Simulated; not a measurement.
## SiHCl2OF (SMILES O[Si](F)(Cl)Cl): the energy, rung by rung

The species is SiHCl2OF (6 atoms), meant as a singlet with charge 0. SMILES: `O[Si](F)(Cl)Cl`. The shape was relaxed beforehand at r2SCAN/def2-SVP. This is one conformer, not always the lowest.

```xyz
6

O    -0.5224    0.4639    1.1326
Si    0.2160    0.0155   -0.2509
F     1.6032   -0.7400    0.0508
Cl   -0.9298   -1.2819   -1.3368
Cl    0.6219    1.6982   -1.3074
H    -0.9467   -0.2199    1.6656
```

Each level gives the dissociation energy of the Si2–O1 bond into doublet SiCl2F and doublet OH (shapes relaxed at r2SCAN/def2-SVP, no zero-point term) (eV). The values are calculated.

| level | kind | program | value (eV) | less CCSD(T)/def2-SVP | CPU time (all runs) |
| --- | --- | --- | --- | --- | --- |
| HF/def2-SVP | Hartree–Fock | unnamed code | 4.41 | -1.17 | 1.7 s |
| SVWN5/def2-SVP | LDA | unnamed code | 6.59 | +1.01 | 2.4 s |
| PBE/def2-SVP | GGA | unnamed code | 5.65 | +0.07 | 4.3 s |
| PBE0-D4/def2-SVP | global hybrid | unnamed code | 5.65 | +0.07 | 6.2 s |
| wB97M-V/def2-SVP | range-separated hybrid | unnamed code | 5.97 | +0.39 | 28 s |
| B2PLYP/def2-SVP | double hybrid | unnamed code | 5.66 | +0.08 | 7.9 s |
| RPA@PBE/def2-SVP | RPA | unnamed code | 5.21 | -0.37 | 6.6 s |
| MP2/def2-SVP | perturbation theory | unnamed code | 5.88 | +0.30 | 2 s |
| CCSD(T)/def2-SVP | coupled cluster or CI | unnamed code | 5.58 | 0.00 | 12 s |

CCSD(T)/def2-SVP is the highest level here, not the true value. The values span 4.41 to 6.59 eV. Hartree–Fock misses the correlation of the electron pair that is broken and comes out low. Measured bond enthalpies also hold zero-point and thermal terms, a few tenths of an eV less. In so small a basis fixed costs decide the times, and correlated methods can beat functionals. CPU times are rough (shared hosts).

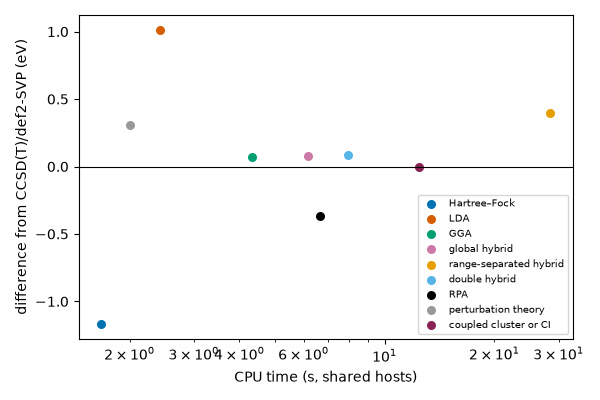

Difference from CCSD(T)/def2-SVP against processor time, one point a level.

Hardware used for the timed runs behind this: one thread of Arm Neoverse V1. The machines were shared with other jobs. The program was a development build.
